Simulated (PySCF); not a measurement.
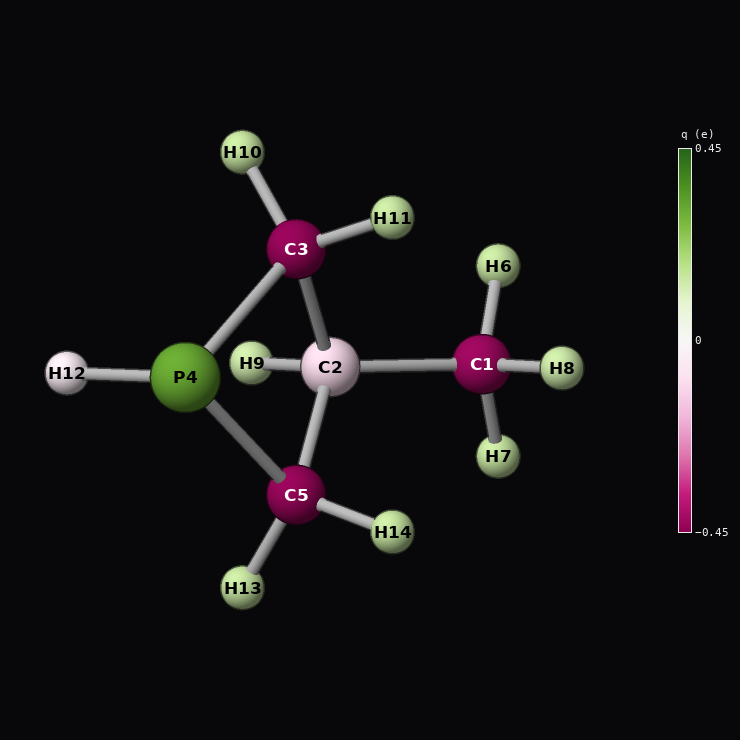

Atoms are coloured by their IAO charges. The geometry was computed by an optimisation with GFN2-xTB. No frequency run is at hand to confirm it as a minimum. Level of theory: PBE0/pcSseg-1, gas phase (PySCF 2.14.0).

Give the IAO charges atom by atom.

```tsv
atom	value (e)
C1	−0.42
C2	−0.09
C3	−0.43
P4	0.30
C5	−0.43
H6	0.14
H7	0.14
H8	0.13
H9	0.13
H10	0.14
H11	0.14
H12	−0.04
H13	0.14
H14	0.14
```

The geometry is semi-empirical. Around P such bond lengths and angles can be off by a tenth of an ångström or more and by several degrees, and values that hang on the shape move with them.

Time and hardware: the PBE0/pcSseg-1 NMR shielding run behind this (14 atoms in its input) took 50 s (wall time) on one thread (processor not recorded).
